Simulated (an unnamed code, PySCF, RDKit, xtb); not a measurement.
# Solving [CHO2]+, step by step

Given the formula [CHO2]+ (charge +1) and nothing else, which arrangement of the atoms is the most stable in the gas at 298.15 K, and what are its properties?

The funnel: GFN2-xTB relaxations, single points with a density functional, relaxations at B3LYP-D3(BJ)/6-311G**, harmonic vibrations, and a last energy at a higher level. All values are calculated.

3 further runs of the same task are left out: 3 set aside as unsound or not needed.

### 1 Possible bonding patterns

A program enumerates the bonding patterns with one Lewis structure each (two rings at most, one unusual centre or charged pair), with their diastereomers. O–O, O–halogen and N–halogen bonds and N–N–N chains are not drawn. That gives 1 candidate.

| label | SMILES | spin |
| --- | --- | --- |
| c843 | O=[C+]O | singlet |

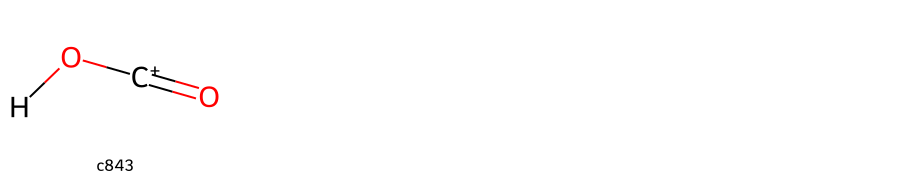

Structural formulas of the candidates.

Candidates are built by distance geometry, with a force field where one applies, in up to four conformers (letters a to d). 4 starts with atoms placed at random are added, to find patterns that the rules miss.

### 2 Search with GFN2-xTB

All 5 starts are relaxed the same way. One of them, c739 (atoms placed at random), in full:

start.xyz reads:

```xyz
4
c739
C      0.332830    -0.061160     0.006680
O      0.722270     1.144500    -1.201430
O      0.523530    -1.721460    -0.100520
H     -0.830410    -0.364250    -0.389330
```

Launch:

```bash
$ xtb start.xyz --gfn 2 --opt --chrg 1
```

Output, shortened:

```text
* xtb version 6.7.1
[...]
          :  # basis functions                  13          :
[...]
          :  # electrons                        16          :
[...]
          :  Hamiltonian                  GFN2-xTB          :
[...]
          :  net charge                          1          :
          :  unpaired electrons                  0          :
[...]
   *** convergence criteria satisfied after 15 iterations ***
[...]
   *** GEOMETRY OPTIMIZATION CONVERGED AFTER 25 ITERATIONS ***
[...]
   *** convergence criteria satisfied after 3 iterations ***
[...]
         ::                     SUMMARY                     ::
         :::::::::::::::::::::::::::::::::::::::::::::::::::::
         :: total energy             -10.261582976643 Eh    ::
         :: gradient norm              0.000462132856 Eh/a0 ::
         :: HOMO-LUMO gap              7.965910331245 eV    ::
         ::.................................................::
         :: SCC energy               -10.395008984316 Eh    ::
         :: -> isotropic ES            0.175544076025 Eh    ::
         :: -> anisotropic ES         -0.008500767822 Eh    ::
         :: -> anisotropic XC          0.001646236462 Eh    ::
         :: -> dispersion             -0.000679170324 Eh    ::
         :: repulsion energy           0.133426007673 Eh    ::
         :: add. restraining           0.000000000000 Eh    ::
         :: total charge               1.000000000000 e     ::
         :::::::::::::::::::::::::::::::::::::::::::::::::::::
[...]
         8        2.0000           -0.8324823             -22.6530 (HOMO)
         9                         -0.5397405             -14.6871 (LUMO)
[...]
     #   Z          covCN         q      C6AA      α(0)
     1   6 C        1.711     0.505    20.928     7.406
     2   8 O        0.856     0.069    14.223     5.056
     3   8 O        1.658    -0.068    15.407     5.299
     4   1 H        0.802     0.494     0.345     0.922
[...]
     #   Z sym  total        # sym  WBO       # sym  WBO       # sym  WBO
 ---------------------------------------------------------------------------
     1   6 C    3.927 --     2 O    2.299     3 O    1.620
     2   8 O    2.663 --     1 C    2.299     3 O    0.331
     3   8 O    2.664 --     1 C    1.620     4 H    0.713     2 O    0.331
     4   1 H    0.756 --     3 O    0.713
 ---------------------------------------------------------------------------
[...]
molecular dipole:
                 x           y           z       tot (Debye)
 q only:       -0.175      -0.817      -0.652
   full:       -0.405      -0.947      -0.596       3.025
molecular quadrupole (traceless):
[...]
          | TOTAL ENERGY              -10.261582976643 Eh   |
          | GRADIENT NORM               0.000462132856 Eh/α |
          | HOMO-LUMO GAP               7.965910331245 eV   |
           -------------------------------------------------
[...]
```

### 3 The minima found

5 of the 5 relaxations converged; 4 ended on a minimum already found. 1 distinct structure remains:

| label | start | SMILES after | spin | energy (kcal/mol) |
| --- | --- | --- | --- | --- |
| c843a | drawn and random | O=[C+]O | singlet | 0.0 |

### 4 Single points on the low minima

A choice of the minima (the low ones first, few conformers of a pattern, up to a cap) and the lowest that fell apart get a single point at r2SCAN-D4/def2-SVP on the tight-binding geometry, and one at HF/STO-3G for comparison. The lowest singlets are also tried as triplets at the same geometry (label ending in t). The first, c843a:

input.yaml reads:

```yaml
basis:
  gaussian: {orbitals: def2-SVP}
crystal:
  periodic: [false, false, false]
  atoms:
    - {symbol: C, position_ang: [0.814300, 0.147187, 2.464458]}
    - {symbol: O, position_ang: [0.707682, -0.918907, 2.158842]}
    - {symbol: O, position_ang: [0.826369, 1.305647, 2.723927]}
    - {symbol: H, position_ang: [1.387067, 1.921413, 3.250019]}
total_charge: 1
hamiltonian: {xc: {name: r2SCAN}, dispersion: d4}
scf: {lower_state_search: off}
```

Launch:

```bash
$ dft run input.yaml --threads 1 --pin off --max-ram 2610MiB --events-out events.jsonl --progress --plain --runs-dir runs
```

Output, shortened:

```text
Warning: RAYON_NUM_THREADS=1 ignored (pool sized by the plan → 1); use --threads N
Functional definition: r2SCAN
  name "r2SCAN"
[...]
502 factors; their error is unknown
[...]
mean field -5130.99436627 eV, -188.5605650476 hartree, gradient 1.1e-6 eV, S^2 0.000000; 0 other end points of the search recorded, 0 dependent functions left out
reference -5130.99436994 eV, -188.5605651824 hartree; 11, 11 occupied and 36, 36 virtual orbitals, 502 factors
Total energy: -5131.00043997 eV, -188.5607882518 hartree
Checks for a lower state left out: stability, starts, cluster_reference, orbital_swaps, neighbouring_geometries, increment
```

It took 0.5 s on 1 thread of Intel Xeon Platinum 8488C (Sapphire Rapids), shared host.

Relative energies in kcal/mol, each column from its lowest structure that stays in one piece:

| label | SMILES | spin | GFN2-xTB | HF/STO-3G | r2SCAN-D4/def2-SVP |
| --- | --- | --- | --- | --- | --- |
| c843a | O=[C+]O | singlet | 0.0 | 0.0 | 0.0 |
| c843at | O=[C+]O | triplet | – | – | 184.9 |

### 5 Refinement at B3LYP-D3(BJ)/6-311G**

2 candidates are relaxed at B3LYP-D3(BJ)/6-311G** (chosen among the lowest in one piece, with other spins of them). The first, c843a:

input.yaml: that of step 4 with these lines changed.

```diff
@@ -1,3 +1 @@
-basis:
-  gaussian: {orbitals: def2-SVP}
 crystal:
@@ -9,4 +7,7 @@
     - {symbol: H, position_ang: [1.387067, 1.921413, 3.250019]}
+basis:
+  gaussian: {orbitals: 6-311G_st__st_.json}
 total_charge: 1
-hamiltonian: {xc: {name: r2SCAN}, dispersion: d4}
+hamiltonian: {xc: {name: B3LYP}, dispersion: d3bj}
 scf: {lower_state_search: off}
+relax: {f_tol: 0.003}
```

The basis set 6-311G** is read from a file made from the Basis Set Exchange's data (not shown).

Launch:

```bash
$ dft run input.yaml --threads 1 --pin off --max-ram 2610MiB --events-out events.jsonl --progress --plain --runs-dir runs
```

Output, shortened:

```text
Warning: RAYON_NUM_THREADS=1 ignored (pool sized by the plan → 1); use --threads N
[...]
Functional definition: B3LYP
  name "B3LYP"
[...]
512 factors; their error is unknown
[...]
mean field -5138.89000310 eV, -188.8507243490 hartree, gradient 6.8e-6 eV, S^2 0.000000; 0 other end points of the search recorded, 0 dependent functions left out
[...]
reference -5138.89011741 eV, -188.8507285500 hartree; 11, 11 occupied and 49, 49 virtual orbitals, 512 factors
relax step   1: F+E_penalty+E_count = -5138.95050496 eV  Δ(F+E_penalty+E_count) = +0.000e0 eV  max|allowed force component| = 1.927e0 eV/Å  Δτ_max = 0.0000 Å  (13 SCF iters, accepted)
[...]
relax step   3: F+E_penalty+E_count = -5139.01700109 eV  Δ(F+E_penalty+E_count) = -3.177e-2 eV  max|allowed force component| = 6.964e-1 eV/Å  Δτ_max = 0.0307 Å  (19 SCF iters, accepted)
[...]
relax step   8: F+E_penalty+E_count = -5139.05778456 eV  Δ(F+E_penalty+E_count) = -3.736e-7 eV  max|allowed force component| = 9.414e-3 eV/Å  Δτ_max = 0.0002 Å  (11 SCF iters, accepted)
[...]
relax step   9: F+E_penalty+E_count = -5139.05778483 eV  Δ(F+E_penalty+E_count) = -2.657e-7 eV  max|allowed force component| = 8.399e-5 eV/Å  Δτ_max = 0.0000 Å  (8 SCF iters, accepted)
Total energy: -5139.05789997 eV, -188.8568944452 hartree
Atom 0 at     0.800886     0.178841     2.461942 Å, force     0.000005    -0.000020    -0.000000 eV/Å
Atom 1 at     0.754535    -0.910169     2.193537 Å, force     0.000003     0.000084     0.000020 eV/Å
Atom 2 at     0.750426     1.375736     2.685920 Å, force    -0.000014    -0.000049    -0.000021 eV/Å
Atom 3 at     1.429571     1.810931     3.255846 Å, force     0.000006    -0.000016     0.000001 eV/Å
Dipole moment:     0.328131     0.522503     0.343010 e Å
Checks for a lower state left out: stability, starts, cluster_reference, orbital_swaps, neighbouring_geometries, increment
```

Run time: 4.2 s. Hardware: 1 thread of Intel Xeon Platinum 8488C (Sapphire Rapids), shared host.

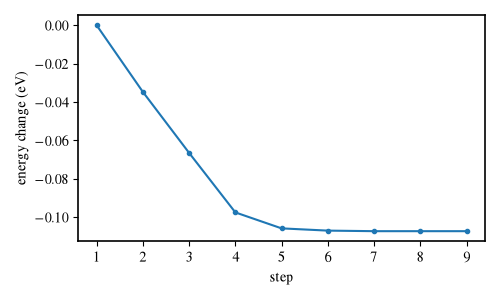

Energy along the run, all evaluated steps.

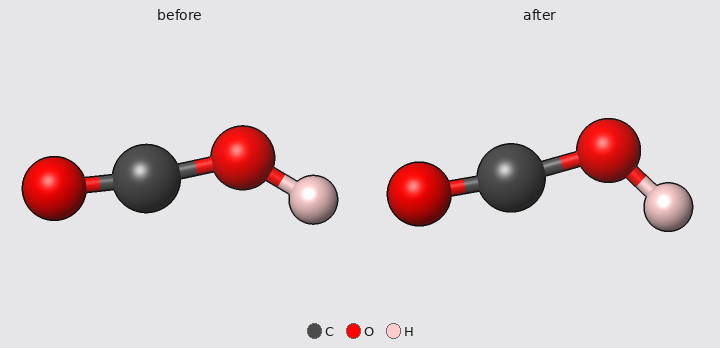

Before and after, at one scale.

After the run. Bond lengths: C1–O2 1.123 Å, C1–O3 1.219 Å, O3–H4 0.988 Å. Angles: O2–C1–O3 174.3°, C1–O3–H4 120.7°.

### 6 The relaxed candidates

| label | spin | r2SCAN-D4/def2-SVP (kcal/mol) | B3LYP-D3(BJ)/6-311G**, relaxed (kcal/mol) | time |
| --- | --- | --- | --- | --- |
| c843a | singlet | 0.0 | 0.0 | 4.2 s |
| c843at | triplet | 184.9 | 101.8 | 31 s |

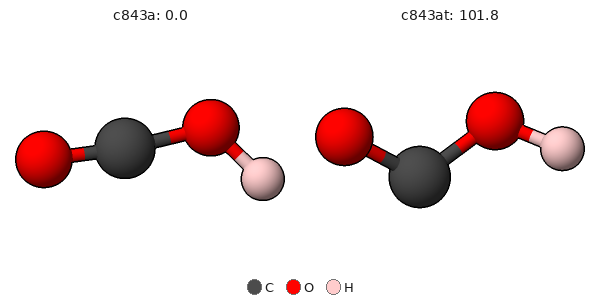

The relaxed structures, with energies at B3LYP-D3(BJ)/6-311G** in kcal/mol.

### 7 Harmonic analysis of the finalists

The lowest few in one piece go on as finalists. Harmonic vibrations at B3LYP-D3(BJ)/6-311G** test each finalist and give the zero-point energy and the thermal terms. The first, c843a:

input.yaml reads:

```yaml
crystal:
  periodic: [false, false, false]
  atoms:
    - {symbol: C, position_ang: [0.800886, 0.178841, 2.461942]}
    - {symbol: O, position_ang: [0.754535, -0.910169, 2.193537]}
    - {symbol: O, position_ang: [0.750426, 1.375736, 2.685920]}
    - {symbol: H, position_ang: [1.429571, 1.810931, 3.255846]}
basis:
  gaussian: {orbitals: 6-311G_st__st_.json}
total_charge: 1
hamiltonian: {xc: {name: B3LYP}, dispersion: d3bj}
scf: {lower_state_search: "off"}
phonons: {}
```

The basis set 6-311G** is read from a file made from the Basis Set Exchange's data (not shown).

Launch:

```bash
$ dft run input.yaml --threads 1 --pin off --max-ram 2610MiB --events-out events.jsonl --progress --plain --runs-dir runs
```

Output, shortened:

```text
Warning: RAYON_NUM_THREADS=1 ignored (pool sized by the plan → 1); use --threads N
Functional definition: B3LYP
  name "B3LYP"
[...]
512 factors; their error is unknown
[...]
mean field -5138.99685117 eV, -188.8546509434 hartree, gradient 4.3e-6 eV, S^2 0.000000; 0 other end points of the search recorded, 0 dependent functions left out
[...]
reference -5138.99696644 eV, -188.8546551795 hartree; 11, 11 occupied and 49, 49 virtual orbitals, 512 factors
[...]
512 factors; their error is unknown
mean field -5138.99679177 eV, -188.8546487603 hartree, gradient 1.2e-6 eV, S^2 0.000000; 0 other end points of the search recorded, 0 dependent functions left out
[...]
reference -5138.99690700 eV, -188.8546529951 hartree; 11, 11 occupied and 49, 49 virtual orbitals, 512 factors
[...]
512 factors; their error is unknown
[...]
512 factors; their error is unknown
[...]
mean field -5138.99683905 eV, -188.8546504980 hartree, gradient 2.2e-6 eV, S^2 0.000000; 0 other end points of the search recorded, 0 dependent functions left out
[...]
reference -5138.99695438 eV, -188.8546547361 hartree; 11, 11 occupied and 49, 49 virtual orbitals, 512 factors
Total energy: -5139.05789993 eV, -188.8568944439 hartree
Atom 0 at     0.800886     0.178841     2.461942 Å, force    -0.000004    -0.000149    -0.000035 eV/Å
Atom 1 at     0.754535    -0.910169     2.193537 Å, force     0.000009     0.000171     0.000044 eV/Å
Atom 2 at     0.750426     1.375736     2.685920 Å, force    -0.000010    -0.000012    -0.000010 eV/Å
Atom 3 at     1.429571     1.810931     3.255846 Å, force     0.000005    -0.000011     0.000001 eV/Å
Dipole moment:     0.328131     0.522504     0.343011 e Å
Vibrations: 538.21 587.84 995.01 1277.68 2492.52 3535.25 cm⁻¹, zero-point energy 0.584368 eV
Checks for a lower state left out: stability, starts, cluster_reference, orbital_swaps, neighbouring_geometries, increment
```

It took 6.9 s on 1 thread of Intel Xeon Platinum 8488C (Sapphire Rapids), shared host.

### 8 Zero-point energy and free-energy terms

At 298.15 K and 1 atm, ideal gas, rigid rotor and harmonic oscillator:

| label | SMILES | spin | point group | lowest mode (cm⁻¹) | zero-point (kcal/mol) | G − E (kcal/mol) |
| --- | --- | --- | --- | --- | --- | --- |
| c843a | O=[C+]O | singlet | Cs | 538 | 13.5 | -1.0 |
| c843at | O=[C+]O | triplet | C1 | 351 | 11.7 | -4.4 |

Chiral structures get −RT ln 2 for their mirror image.

### 9 The final energy

Single points at CCSD(T)/def2-TZVPP on the refined geometries decide the order.

c843a, CCSD(T)/def2-TZVPP:

input.yaml: that of step 7 with these lines changed.

```diff
@@ -8,6 +8,4 @@
 basis:
-  gaussian: {orbitals: 6-311G_st__st_.json}
+  gaussian: {orbitals: def2-TZVPP}
+correlation: {method: ccsd_t, frozen_orbitals: {H: 0, O: 1, C: 1}}
 total_charge: 1
-hamiltonian: {xc: {name: B3LYP}, dispersion: d3bj}
-scf: {lower_state_search: "off"}
-phonons: {}
```

Launch:

```bash
$ dft run input.yaml --threads 1 --pin off --max-ram 2610MiB --events-out events.jsonl --progress --plain --runs-dir runs
```

Output, shortened:

```text
Warning: RAYON_NUM_THREADS=1 ignored (pool sized by the plan → 1); use --threads N
Functional definition: HF
  name "HF"
[...]
689 factors; integrals over basis functions are off by at most 1.2e-3 eV
[...]
mean field -5113.94880566 eV, -187.9341522491 hartree, gradient 2.6e-6 eV, S^2 0.000000; 0 other end points of the search recorded, 0 dependent functions left out
3 core orbitals not correlated: weight in the atoms' cores, before any rotation towards them, 1.000 or more for the frozen orbitals, at most 0.000 for the correlated occupied ones
reference -5113.94880566 eV, -187.9341522491 hartree; 8, 8 occupied and 96, 96 virtual orbitals, 689 factors
second order -16.15006730 eV of doubles, -0.00000000 eV of singles
cycle   1  -15.47671755 eV  change    6.7e-1 eV  update   1.1e-1
[...]
cycle   9  -16.05038730 eV  change   -1.1e-5 eV  update   1.6e-5
perturbative correction -0.72361767 eV, -0.0265924590 hartree
Total energy: -5130.72281064 eV, -188.5505855621 hartree
```

Wall time 3.3 s (1 thread of Intel Xeon Platinum 8488C (Sapphire Rapids), shared host); peak memory 0.35 GiB.

### 10 c843at at CCSD(T)/def2-TZVPP

input.yaml reads:

```yaml
crystal:
  periodic: [false, false, false]
  atoms:
    - {symbol: C, position_ang: [1.264652, 0.161184, 2.347865]}
    - {symbol: O, position_ang: [0.482378, -0.821065, 2.267977]}
    - {symbol: O, position_ang: [0.749697, 1.272266, 2.667738]}
    - {symbol: H, position_ang: [1.238690, 1.842954, 3.313666]}
basis:
  gaussian:
    orbitals: def2-TZVPP
scf:
  omitted_lower_state_checks: [cluster_reference]
magnetization:
  spin_polarized: true
  initial_magnetization: 2
total_charge: 1
correlation:
  method: ccsd_t
  frozen_orbitals: {H: 0, O: 1, C: 1}
```

Launch:

```bash
$ dft run input.yaml --threads 1 --pin off --max-ram 2610MiB --events-out events.jsonl --progress --plain --runs-dir runs
```

Output, shortened:

```text
Warning: RAYON_NUM_THREADS=1 ignored (pool sized by the plan → 1); use --threads N
Functional definition: HF
  name "HF"
[...]
694 factors; integrals over basis functions are off by at most 5.1e-4 eV
[...]
mean field -5110.57351176 eV, -187.8101124859 hartree, gradient 8.9e-6 eV, S^2 2.012975; 4 other end points of the search recorded, 0 dependent functions left out
3 core orbitals not correlated: weight in the atoms' cores, before any rotation towards them, 1.000 or more for the frozen orbitals, at most 0.000 for the correlated occupied ones
reference -5110.57351176 eV, -187.8101124859 hartree; 9, 7 occupied and 95, 97 virtual orbitals, 694 factors
second order -14.23647463 eV of doubles, -0.00000000 eV of singles
cycle   1  -14.22392190 eV  change    1.3e-2 eV  update   1.1e-1
[...]
cycle  19  -14.83932324 eV  change    1.8e-6 eV  update   9.2e-6
perturbative correction -0.65111631 eV, -0.0239280830 hartree
Total energy: -5126.06395130 eV, -188.3793756394 hartree
Checks for a lower state left out: cluster_reference
```

Wall time 23 s (1 thread of Intel Xeon Platinum 8488C (Sapphire Rapids), shared host); peak memory 0.86 GiB.

### 11 Putting it together

Energies in kcal/mol from c843a; G adds the thermal terms to the CCSD(T)/def2-TZVPP energy. The columns left of the relaxed level are at the tight-binding geometries.

| label | SMILES | spin | r2SCAN-D4/def2-SVP | B3LYP-D3(BJ)/6-311G** | HF/def2-TZVPP | MP2/def2-TZVPP | CCSD(T)/def2-TZVPP | G | share at equilibrium | T1 |
| --- | --- | --- | --- | --- | --- | --- | --- | --- | --- | --- |
| c843a | O=[C+]O | singlet | 0.0 | 0.0 | 0.0 | 0.0 | 0.0 | 0.0 | 100.0 % | 0.017 |
| c843at | O=[C+]O | triplet | 184.9 | 101.8 | 77.8 | 122.0 | 107.4 | 104.0 | < 0.1 % | 0.043 |

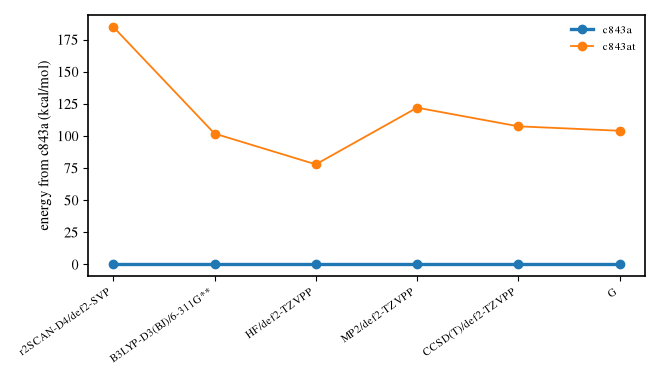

The finalists at each level, measured from c843a.

Lowest found: c843a, `O=[C+]O`, a singlet of point group Cs. Bond lengths: C1–O2 1.123 Å, C1–O3 1.219 Å, O3–H4 0.988 Å. Angles: O2–C1–O3 174.3°, C1–O3–H4 120.7°.

```xyz
4

C     0.8009    0.1788    2.4619
O     0.7545   -0.9102    2.1935
O     0.7504    1.3757    2.6859
H     1.4296    1.8109    3.2558
```

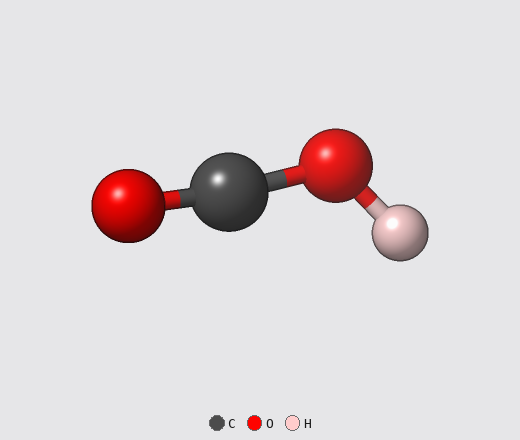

The lowest structure found, seen from a chosen angle (carbon dark grey, oxygen red, hydrogen pink).

### 12 Density, orbitals and dipole (PBE0/def2-TZVPD)

input.yaml reads:

```yaml
crystal:
  periodic: [false, false, false]
  atoms:
    - {symbol: C, position_ang: [0.800886, 0.178841, 2.461942]}
    - {symbol: O, position_ang: [0.754535, -0.910169, 2.193537]}
    - {symbol: O, position_ang: [0.750426, 1.375736, 2.685920]}
    - {symbol: H, position_ang: [1.429571, 1.810931, 3.255846]}
basis:
  gaussian:
    orbitals: def2-TZVPD
hamiltonian:
  xc: pbe0
total_charge: 1
output:
  forces: true
  orbitals: {seedname: orbitals}
```

Launch:

```bash
$ dft run input.yaml --threads 1 --pin off --max-ram 2610MiB --events-out events.jsonl --progress --plain --runs-dir runs
```

Output, shortened:

```text
Warning: RAYON_NUM_THREADS=1 ignored (pool sized by the plan → 1); use --threads N
Functional definition: PBE0
  name "PBE0"
[...]
593 factors; their error is unknown
[...]
mean field -5134.25297590 eV, -188.6803167427 hartree, gradient 4.7e-5 eV, S^2 0.000000; 0 other end points of the search recorded, 0 dependent functions left out
[...]
reference -5134.25299934 eV, -188.6803176040 hartree; 11, 11 occupied and 115, 115 virtual orbitals, 593 factors
Total energy: -5134.25299934 eV, -188.6803176040 hartree
Atom 0 at     0.800886     0.178841     2.461942 Å, force    -0.023295    -0.093220    -0.036512 eV/Å
Atom 1 at     0.754535    -0.910169     2.193537 Å, force     0.027592     0.386467     0.103056 eV/Å
Atom 2 at     0.750426     1.375736     2.685920 Å, force     0.002718    -0.241522    -0.050424 eV/Å
Atom 3 at     1.429571     1.810931     3.255846 Å, force    -0.007014    -0.051726    -0.016119 eV/Å
Dipole moment:     0.303702     0.526554     0.326779 e Å
```

It took 1.5 s on 1 thread of Intel Xeon Platinum 8488C (Sapphire Rapids), shared host.

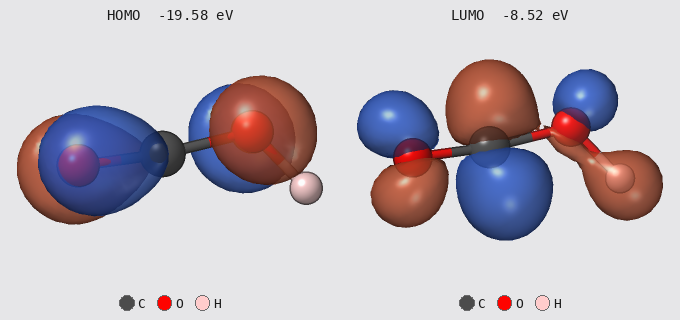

Frontier orbitals of this run, surfaces at ±0.2 Å^-3/2.

(Part 1 of 2 ends here.)
